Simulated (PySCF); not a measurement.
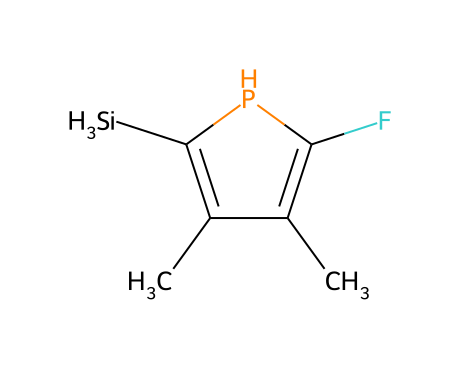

Computed geometry: GFN2-xTB optimisation. No frequency run is at hand to confirm it as a minimum. Method: PBE0/pcSseg-1, gas phase (PySCF 2.14.0).

Predict the main results.

The species is C₆H₁₀FPSi (`Cc1c(F)[pH]c([SiH3])c1C`).
- dipole moment: 2.09 D
- HOMO energy (Kohn–Sham orbital): −6.49 eV
- LUMO energy (Kohn–Sham orbital): −1.18 eV
- HOMO–LUMO gap: 5.31 eV

The geometry is semi-empirical. Around P, Si such bond lengths and angles can be off by a tenth of an ångström or more and by several degrees, and values that hang on the shape move with them.

The PBE0/pcSseg-1 NMR shielding run behind this (19 atoms in its input) needed 2.1 min (wall time) on one thread (processor not recorded).
